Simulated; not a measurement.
# A single-point run on GeAs2S2

The system is GeAs2S2, a known structure type filled with other elements, at an estimated volume. Wanted, at the geometry given: gap or metal, charges, bonding, and the stress on the cell.

Program: an electronic-structure code. Level of theory: DFT, PBE, no spin polarisation, plane waves, PAW. These are calculated values, not measurements.

**1. The cell**

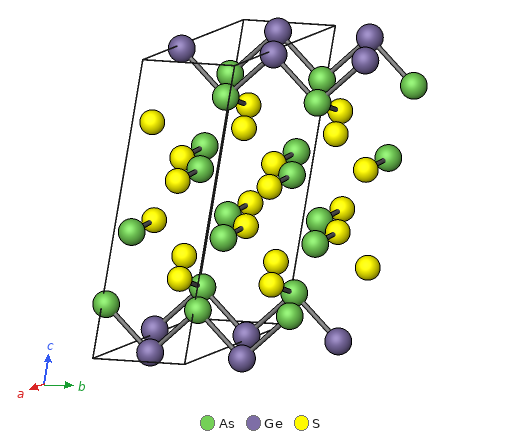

Viewed slightly off an axis; arsenic green, germanium purple, sulfur yellow. 1×2×1 cells are drawn. The cell drawn here is the conventional one, which holds 2 of the cells typed in the input.

It takes space group C2/m (No. 12, monoclinic). Conventional cell: a = 10.268 Å, b = 3.781 Å, c = 11.930 Å, α = 90.00°, β = 115.25°, γ = 90.00°. As (site symmetry m) has 1 S at 2.41 Å and 2 Ge at 2.57 Å as nearest neighbours. As (site symmetry m) is surrounded by 3 S at 2.30 to 2.57 Å. Ge (site symmetry m) has 1 Ge at 2.36 Å and 2 As at 2.57 Å as nearest neighbours. Around S (site symmetry m) lie 3 As at 2.41 to 2.57 Å. S (site symmetry m) has 1 As at 2.30 Å as nearest neighbours.

Coordinates:

```
CELL_PARAMETERS angstrom
0.00000 3.78147 0.00000
5.13397 -1.89074 0.00000
-0.04505 1.89074 -10.79007
ATOMIC_POSITIONS crystal
As 0.95480 0.73410 0.82450
As 0.04520 0.26590 0.17550
As 0.81190 0.22590 0.60210
As 0.18810 0.77410 0.39790
Ge 0.39420 0.77280 0.98440
Ge 0.60580 0.22720 0.01560
S 0.21140 0.18520 0.76240
S 0.78860 0.81480 0.23760
S 0.59370 0.77900 0.59160
S 0.40630 0.22100 0.40840
```

It is a restart: the density comes from an earlier run on this cell.

**2. Self-consistent run**

input.yaml

```yaml
crystal:
  lattice:
    - [0.0, 3.78147, 0.0]
    - [5.133973, -1.890735, 0.0]
    - [-0.045045, 1.890735, -10.790074]
  atoms:
    - { symbol: As, position: [0.9548, 0.7341, 0.8245] }
    - { symbol: As, position: [0.0452, 0.2659, 0.1755] }
    - { symbol: As, position: [0.8119, 0.2259, 0.6021] }
    - { symbol: As, position: [0.1881, 0.7741, 0.3979] }
    - { symbol: Ge, position: [0.3942, 0.7728, 0.9844] }
    - { symbol: Ge, position: [0.6058, 0.2272, 0.0156] }
    - { symbol: S, position: [0.2114, 0.1852, 0.7624] }
    - { symbol: S, position: [0.7886, 0.8148, 0.2376] }
    - { symbol: S, position: [0.5937, 0.779, 0.5916] }
    - { symbol: S, position: [0.4063, 0.221, 0.4084] }
  symmetry: { tolerance: 0.0003 }
kpoints:
  mp_grid: { grid: [5, 5, 5], shift: [0, 0, 0] }
  band_path:
    path:
      - [0.0, 0.0, 0.0]
      - [0.58289915, -0.29144957, 0.29144957]
      - [0.41710085, -0.70855043, 0.70855043]
      - [0.0, -0.5, 0.5]
      - [0.0, 0.0, 0.0]
      - [0.0, -0.5, 0.0]
      - [0.44753669, -0.72376834, 0.22376834]
      - [0.55246331, -0.27623166, -0.22376834]
      - [0.0, 0.0, -0.5]
      - [0.0, 0.0, 0.0]
      - [0.5, -0.5, 0.0]
    npoints: 6
magnetization:
  spin_polarized: false
scf:
  occupations: { method: cold, width: 0.0414 }
  lower_state_search: "off"
  max_iter: 200
hamiltonian:
  pseudopotentials: { kind: paw }
  xc: pbe
basis:
  ecutwfc: 420
  fft_grid_basis: typed
output:
  forces: true
  stress: true
  eigenvalues: true
  bader: true
  populations: true
  elf: true
  write_potential: true
  volumetric_format: npy
  dos:
    e_range: [-12, 8]
    de: 0.05
    projected: { site_lists: { As: [As], Ge: [Ge], S: [S] } }
checkpoint:
  read: saved_state
```

The program printed:

```text
Warning: checkpoint.read: basis.xc_grid differs: saved 1, current 2 (points along each axis for each point of the dense box; where the key is left out runs that use forces, runs that use the stress, dielectric runs by a finite field, finite-displacement phonons, runs of phonons.displacement_patterns under a GGA or a meta-GGA, phonons by method: dfpt, dielectric runs by the response, runs on support functions, runs on PAW files under a meta-GGA or a hybrid on one, runs at kind: all_electron or under a hybrid on a GGA, runs under a text's formulas of a gradient, and runs on PAW files that evaluate rPW86 or Becke's exchange or LYP's correlation can take a finer level, which can go by the root key accuracy; a number is taken as typed: the saved number, typed, holds this deck to the state's level, where the deck is accepted there); the SCF iterates at this deck's level from the saved density; a trajectory continued from that state goes on on another energy surface; basis.xc_grid: 1, typed and accepted, keeps it on the saved one
Warning: RAYON_NUM_THREADS=1 ignored (pool sized by the plan → 1); use --threads N
Engine: dft, aarch64-unknown-linux-gnu
Pseudopotentials: kind: paw
Pseudopotential: As, paw, valence charge 15, recommended cutoff 420 eV (normal), As.paw
Pseudopotential: Ge, paw, valence charge 14, recommended cutoff 420 eV (normal), Ge.paw
Pseudopotential: S, paw, valence charge 6, recommended cutoff 420 eV (normal), S.paw
Functional definition: PBE
  parameter kappa = 0.804
  parameter beta = 0.06672455060314922
  exchange = pbe_x(kappa = kappa, mu = beta*pi^2/3)
  correlation = pbe_c(beta = beta)
Crystal: 10 atoms, lattice volume = 209.478 Å³
Basis set: ecut = 420 eV, 4091 PW (Γ), exchange–correlation on 54×80×150 points (8 copies of the dense FFT grid, shifted against one another)
Bands: 68, of which v1, the nominal top of the filled ones, is band 56 counted from 1 (55 counted from 0)
Symmetry: 4 space group operations
Space group: C2/m (ITA 12), of the structure as read, at distance tolerance 1.8e-3 Å
k-points: 39 of 125
Non-local potential: As, projectors of the file, l = 0: 2, l = 1: 2, l = 2: 3, l = 3: 1
Non-local potential: Ge, projectors of the file, l = 0: 2, l = 1: 2, l = 2: 3, l = 3: 1
Non-local potential: S, projectors of the file, l = 0: 2, l = 1: 2, l = 2: 2
PAW form: soft (Blöchl's): semilocal exchange-correlation on the pseudo side does not see the compensation charge
PAW one-centre angular grid: As, 590 points (default); XC on 64 Gauss nodes
PAW one-centre angular grid: Ge, 590 points (default); XC on 64 Gauss nodes
PAW one-centre angular grid: S, 110 points (default); XC on 64 Gauss nodes
Initial density: read from a saved state, or passed on in memory by an earlier SCF of this step, an earlier step, the calling program or the single point that the run made first
Initial wavefunctions: pseudopotential atomic-orbital guess
Functional: x = pbe(κ = 0.804, μ = 0.2195149727645171), c = pbe(β = 0.06672455060314922)
iter 1 solved again at ethr=3.16e-5 eV; its pass at ethr=3.10e-3 eV (dr2=3.54e-2 eV) is discarded
SCF iter   1: F=—  HF=-31621.471939 eV  |F-HF|=—  |Δ(HF+E_count)|=         —  Δρ=3.26e-3  dr2=3.49e-2  ethr=3.16e-5  ⟨swp⟩=1.9  Hψ=13454  notcnv=0
preconditioner: auto → Kerker (q_TF=auto, 2.458 Å⁻¹)  [metal: Δε(μ)=0.003 eV  Ē_g=8.687 eV  σ=0.041 eV  W_gap=0.05  n_scr=48 (ndim 8)  ℏωp=18.5 eV  f_vac=0.000  D(μ)=7.50/eV (n_scr^D=60)]
SCF iter   2: F=—  HF=-31621.464037 eV  |F-HF|=—  |Δ(HF+E_count)|=   7.90e-3  S|Δr|=    0.00e0  Δρ=1.61e-3  dr2=9.72e-3  ethr=3.12e-5  ⟨swp⟩=2.1  Hψ=3071  notcnv=0
SCF iter   3: F=—  HF=-31621.461031 eV  |F-HF|=—  |Δ(HF+E_count)|=   3.01e-3  S|Δr|=    0.00e0  Δρ=6.60e-4  dr2=2.06e-3  ethr=8.68e-6  ⟨swp⟩=2.3  Hψ=4846  notcnv=0
SCF iter   4: F=—  HF=-31621.460447 eV  |F-HF|=—  |Δ(HF+E_count)|=   5.84e-4  S|Δr|=    0.00e0  Δρ=1.92e-4  dr2=2.63e-4  ethr=1.84e-6  ⟨swp⟩=2.0  Hψ=4052  notcnv=0
SCF iter   5: F=—  HF=-31621.460432 eV  |F-HF|=—  |Δ(HF+E_count)|=   1.47e-5  S|Δr|=    0.00e0  Δρ=7.32e-5  dr2=5.77e-5  ethr=2.35e-7  ⟨swp⟩=2.0  Hψ=4370  notcnv=0
SCF iter   6: F=—  HF=-31621.460396 eV  |F-HF|=—  |Δ(HF+E_count)|=   3.61e-5  S|Δr|=    0.00e0  Δρ=2.94e-5  dr2=7.09e-6  ethr=5.15e-8  ⟨swp⟩=2.3  Hψ=4776  notcnv=0
SCF iter   7: F=—  HF=-31621.460394 eV  |F-HF|=—  |Δ(HF+E_count)|=   2.85e-6  S|Δr|=    0.00e0  Δρ=1.69e-5  dr2=2.47e-6  ethr=6.33e-9  ⟨swp⟩=2.0  Hψ=4658  notcnv=0
SCF iter   8: F=—  HF=-31621.460393 eV  |F-HF|=—  |Δ(HF+E_count)|=   2.27e-7  S|Δr|=    0.00e0  Δρ=5.76e-6  dr2=1.49e-7  ethr=2.20e-9  ⟨swp⟩=2.8  Hψ=4711  notcnv=0
SCF iter   9: F=-31621.460393 eV  HF=-31621.460393 eV  |F-HF|=5.44e-9  |Δ(HF+E_count)|=   4.08e-8  S|Δr|=    0.00e0  Δρ=1.53e-6  dr2=1.44e-8  ethr=8.93e-11  ⟨swp⟩=7.1  Hψ=14114  notcnv=0
SCF 1 converged in 9 iterations: F = -31621.460393 eV  dr2 = 1.44e-8
NSCF: frozen V_eff on 61 k-points
SCF converged after 9 iterations
Stability not checked: this state was not tested for a lower state beside it, because cold or Methfessel-Paxton smearing, or corrected tetrahedra, fill the levels in a way that the test cannot read (fill_not_monotonic; see scf.lower_state_search)
Free energy (F): -31621.460393 eV
Harris-Foulkes:  -31621.460393 eV  (|F-HF|=5.44e-9)
Internal energy: -31621.459323 eV  (E = F + TS)
E sigma→0 (E₀):  -31621.460037 eV
Entropy (-TS):   -0.001070 eV (-0.107 meV/atom)
Fermi energy:    8.186061 eV
--- Per-component energies (eV) ---
  E_band       = -1309.024486
  E_kinetic    = 1046.535951
  E_local      = -13047.809711  (includes V_loc(G=0)·N_el)
  E_nonlocal   = -1734.549575
  E_hartree    = 6459.476058
  E_xc         = -851.426957
  E_vxc        = -788.783243  (∫ρ·V_xc dr)
  E_paw        = -13773.184309  (= ΣΔE_a)
  E_vpaw       = 296.627681  (= ΣTr[D̂ρ^β])
  E_aug_tail   = 0.000686  (compensation charges beyond the density's cutoff)
  E_ewald      = -9720.501467
  E_smearing   = -0.001070  (= −TS)
  E_closure    = -0.000000  (closes the sum)
  Σ components = -31621.460393   (vs F -31621.460393, Δ=0.00e0)
--- Forces (eV/Å), atoms counted from 1 ---
  atom   1  As     0.37908824     0.00000000    -0.11010310
  atom   2  As    -0.37908824    -0.00000000     0.11010310
  atom   3  As    -0.88732598    -0.00000000     0.08519131
  atom   4  As     0.88732598     0.00000000    -0.08519131
  atom   5  Ge    -1.42965708    -0.00000000     0.80989860
  atom   6  Ge     1.42965708     0.00000000    -0.80989860
  atom   7  S     -0.23955885     0.00000000    -0.15333685
  atom   8  S      0.23955885    -0.00000000     0.15333685
  atom   9  S      0.31182155    -0.00000000     0.65343442
  atom  10  S     -0.31182155     0.00000000    -0.65343442
  max |Σ_I F_I| component: 0.00e0 eV/Å
--- Stress (GPa, compression-positive) ---
       -0.282371       0.000000      -2.564920
        0.000000      -0.489346       0.000000
       -2.564920       0.000000      -1.151860
  P = ⅓ Tr σ = -0.6412 GPa (-6.412 kbar)
--- Band table (eV; the first three rows and the last of 39) ---
  k-point 0: bands = ["-28.3024", "-28.3020", "-28.2991", "-28.2983", "-28.2544", "-28.2523", "-28.2473", "-28.2470", "-28.2410", "-28.2406", "-27.4075", "-27.4075", "-27.3755", "-27.3755", "-27.3591", "-27.3591", "-27.2660", "-27.2660", "-27.2626", "-27.2625", "-16.1605", "-16.0450", "-16.0173", "-15.9835", "-15.9773", "-15.9678", "-15.9593", "-15.9141", "-15.9070", "-15.8466", "-6.9093", "-6.0789", "-4.9867", "-3.8057", "-3.1402", "-2.7358", "-1.1297", "-0.3511", "0.7968", "2.1396", "3.0655", "3.4233", "3.5591", "4.2827", "4.6122", "4.6981", "5.0928", "5.8505", "6.4901", "6.5582", "6.7231", "6.9053", "6.9075", "7.4427", "7.5662", "8.3800", "8.5074", "9.2759", "9.9626", "10.0554", "10.3151", "11.0300", "11.2367", "11.6958", "11.9897", "12.5993", "12.6639", "13.0303"]
  k-point 1: bands = ["-28.3024", "-28.3020", "-28.2991", "-28.2983", "-28.2544", "-28.2523", "-28.2473", "-28.2470", "-28.2410", "-28.2406", "-27.4075", "-27.4075", "-27.3755", "-27.3755", "-27.3591", "-27.3591", "-27.2660", "-27.2659", "-27.2626", "-27.2625", "-16.1605", "-16.0450", "-16.0173", "-15.9835", "-15.9773", "-15.9678", "-15.9593", "-15.9141", "-15.9070", "-15.8466", "-6.9004", "-6.1173", "-4.9032", "-3.8490", "-3.2740", "-2.5938", "-1.2009", "-0.2339", "0.7271", "2.1526", "2.9553", "3.4519", "3.6935", "4.1815", "4.6017", "4.7643", "5.1118", "5.8225", "6.5401", "6.5593", "6.7378", "6.7664", "7.0306", "7.3118", "7.6590", "8.0772", "8.6996", "9.3475", "9.9215", "10.2465", "10.4545", "10.9721", "11.1485", "11.6269", "11.9344", "12.3264", "12.9754", "13.0262"]
  k-point 2: bands = ["-28.3024", "-28.3020", "-28.2991", "-28.2983", "-28.2544", "-28.2523", "-28.2473", "-28.2470", "-28.2410", "-28.2406", "-27.4075", "-27.4075", "-27.3755", "-27.3755", "-27.3591", "-27.3591", "-27.2660", "-27.2659", "-27.2626", "-27.2625", "-16.1605", "-16.0450", "-16.0173", "-15.9835", "-15.9773", "-15.9678", "-15.9593", "-15.9141", "-15.9070", "-15.8466", "-6.8848", "-6.1752", "-4.7496", "-3.9583", "-3.3993", "-2.4362", "-1.3003", "-0.0297", "0.5808", "2.1782", "2.8246", "3.5121", "3.7503", "4.2726", "4.5861", "4.6492", "5.1416", "5.9056", "6.5448", "6.5893", "6.7173", "6.7452", "6.9572", "7.2181", "7.7022", "8.0418", "8.5178", "9.7069", "9.9216", "10.4524", "10.6182", "10.9067", "11.0179", "11.4617", "11.8700", "12.1306", "12.9615", "12.9694"]
  k-point 38: bands = ["-28.3007", "-28.3006", "-28.2997", "-28.2995", "-28.2540", "-28.2527", "-28.2477", "-28.2475", "-28.2402", "-28.2399", "-27.4070", "-27.4070", "-27.3754", "-27.3754", "-27.3596", "-27.3596", "-27.2666", "-27.2666", "-27.2607", "-27.2606", "-16.1579", "-16.0431", "-16.0260", "-15.9903", "-15.9732", "-15.9703", "-15.9538", "-15.9141", "-15.9048", "-15.8409", "-5.7533", "-5.2439", "-4.6110", "-4.5049", "-2.1706", "-1.7085", "-1.5863", "-1.5687", "-0.5566", "1.7165", "2.5353", "2.6504", "3.1449", "3.7963", "4.1465", "4.2842", "4.7765", "5.2259", "5.3448", "5.5522", "5.8546", "5.9751", "6.2688", "6.8658", "7.2118", "7.7148", "8.0715", "9.8636", "10.4559", "10.8887", "11.1055", "11.3993", "11.6588", "11.7843", "12.0250", "12.2971", "12.7141", "13.0216"]
--- Löwdin populations: 10 sites ---
  site symbol       q [e]
     0     As     14.8604
     1     As     14.8604
     2     As     14.5523
     3     As     14.5523
     4     Ge     13.9563
     5     Ge     13.9563
     6      S      6.1489
     7      S      6.1489
     8      S      6.2636
     9      S      6.2636
  spilling = 0.003902 (of n_electrons = 112.000000)
--- Bader charges: 10 sites ---
  site symbol  charge [e]  shift [e]
     0     As      0.1105     0.0001
     1     As      0.1105     0.0001
     2     As      0.8090     0.0016
     3     As      0.8090     0.0016
     4     Ge      0.2319     0.0006
     5     Ge      0.2320     0.0006
     6      S     -0.5592     0.0016
     7      S     -0.5592     0.0016
     8      S     -0.5922     0.0006
     9      S     -0.5922     0.0006
  estimated error of the sums over rays = 4.9e-4 e
```

Run time: 2.2 min. Hardware: 1 thread of an Arm CPU, shared host; peak memory 0.84 GiB.

**3. Forces and stress**

Sizes of the largest forces and where they point against the nearest neighbour:

```
atom  force (eV/Å)  nearest  distance (Å)     direction
 Ge6         1.643      Ge5          2.36  away from it
 Ge5         1.643      Ge6          2.36  away from it
 As4         0.891      S10          2.30    towards it
 As3         0.891       S9          2.30    towards it
 S10         0.724      As4          2.30        across
  S9         0.724      As3          2.30        across
 As1         0.395       S7          2.41    towards it
 As2         0.395       S8          2.41    towards it
```

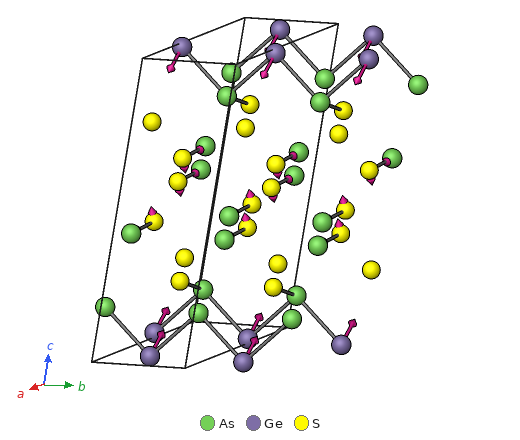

Forces as arrows; the longest is 1.64 eV/Å.

Principal stresses (compression positive): -3.32, -0.49, 1.88 GPa; their mean, the pressure, is -0.64 GPa.

**4. The band path (bands.tsv)**

From bands.tsv, levels at the corners of the path, in eV from the Fermi level:

```
point  band 55  band 56  band 57  band 58  band 59  band 60
    Γ    -0.62     0.19     0.32     1.09     1.78     1.87
    C    -0.86    -0.54     0.14     1.54     1.54     1.86
   C2    -0.86    -0.54     0.14     1.54     1.54     1.86
   Y2     0.07     0.30     0.72     0.81     1.38     1.54
    Γ    -0.62     0.19     0.32     1.09     1.78     1.87
   M2    -0.10    -0.09     0.40     1.08     1.68     1.69
    D    -0.93    -0.13     0.19     1.26     2.05     2.44
   D2    -0.93    -0.13     0.19     1.26     2.05     2.44
    A    -0.48    -0.12     0.28     1.60     1.74     2.27
    Γ    -0.62     0.19     0.32     1.09     1.78     1.87
   L2    -0.91    -0.67    -0.21     1.98     2.06     2.42
```

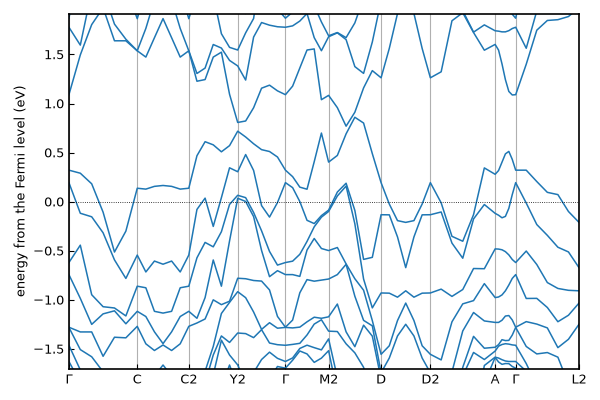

Bands along the path (those far from the Fermi level are not drawn).

**5. States by energy**

States per cell by energy window, from dos.tsv and pdos.tsv (tetrahedra; eV from the Fermi level):

```
from    to  total  As s  As p  Ge s  Ge p   S p
-4.5  -4.0   2.79  0.06  0.97  0.05  0.23  1.42
-4.0  -3.5   3.17  0.09  1.08  0.05  0.26  1.60
-3.5  -3.0   3.05  0.10  0.95  0.06  0.20  1.63
-3.0  -2.5   2.51  0.10  0.83  0.05  0.30  1.15
-2.5  -2.0   2.99  0.13  0.86  0.07  0.35  1.48
-2.0  -1.5   3.45  0.13  0.74  0.04  0.43  2.00
-1.5  -1.0   3.65  0.17  0.67  0.04  0.48  2.21
-1.0  -0.5   2.90  0.12  0.72  0.05  0.63  1.30
-0.5   0.0   2.63  0.09  0.93  0.09  0.63  0.80
 0.0   0.5   1.68  0.05  0.49  0.12  0.55  0.40
 0.5   1.0   0.42  0.02  0.15  0.03  0.09  0.10
 1.0   1.5   0.81  0.03  0.40  0.04  0.08  0.17
 1.5   2.0   2.73  0.04  1.43  0.09  0.24  0.69
```

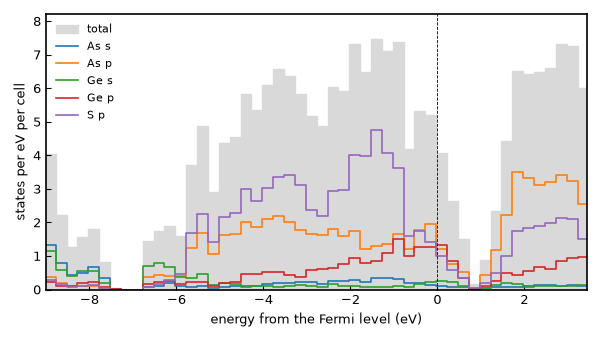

Total and projected density of states, in bins of 0.25 eV.

**6. Atomic charges**

Gathered by element (positive charge: electrons given up):

```
element  atoms  Bader charge (e)  Bader volume (Å³)  Löwdin charge (e)
     As      4    +0.11 to +0.81       17.5 to 21.8     +0.14 to +0.45
     Ge      2             +0.23               20.6              +0.04
      S      4    -0.59 to -0.56               22.4     -0.26 to -0.15
```

The Löwdin projection spills 0.4 % of the electrons and depends on the orbitals chosen; where it disagrees with Bader's partition, neither is an observable.

**7. Fields in real space**

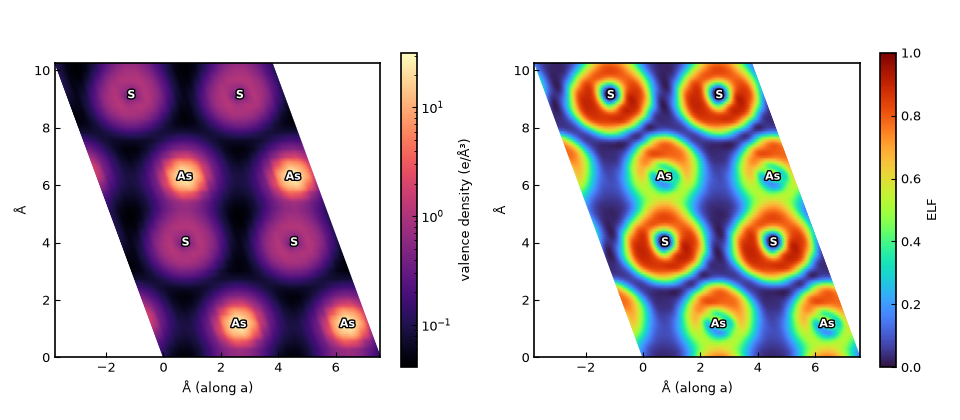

Valence density (left, log scale) and ELF (right) in the plane spanned by a and b at height 0.602 along c (axes of the input's cell); atoms within 0.2 Å are lettered, 2×2 cells. Near the nuclei they are pseudo-fields.

Along short contacts, where the density is least:

```
contact  length (Å)  minimum at (fraction)  density (e/Å³)   ELF
 As3–S9       2.297                   0.47           0.681  0.73
Ge5–Ge6       2.356                   0.50           0.545  0.68
As1–Ge5       2.567                   0.53           0.434  0.70
```

**8. Results**

| quantity | value |
| --- | --- |
| largest force | 1.643 eV/Å on Ge |
| pressure | -0.6 GPa |
| formation energy (elements from separate runs) | 0.13 eV/atom |
| character | metal |
| density of states, mean within 0.25 eV of the Fermi level | 4.6 per eV per cell |
| Bader charges | As +0.11 to +0.81, Ge +0.23, S -0.59 to -0.56 e |

In words: The cell is metallic; within 0.25 eV of the Fermi level the density of states averages 4.6 per eV per cell, mostly As p (33 %), Ge p (29 %) and S p (25 %). At -0.6 GPa the cell is stretched and would shrink, and unequal principal stresses would change its shape. By Bader's partition As gives up most (+0.46 e) and S takes most (-0.58 e). Against the elements' reference phases (As grey arsenic (A7), Ge diamond, alpha-S8 (Fddd); separate runs with the same functional) the formation energy is 0.13 eV per atom, so at this geometry it is not bound against them.

Keep in mind: the k mesh is coarse if the cell is a metal.
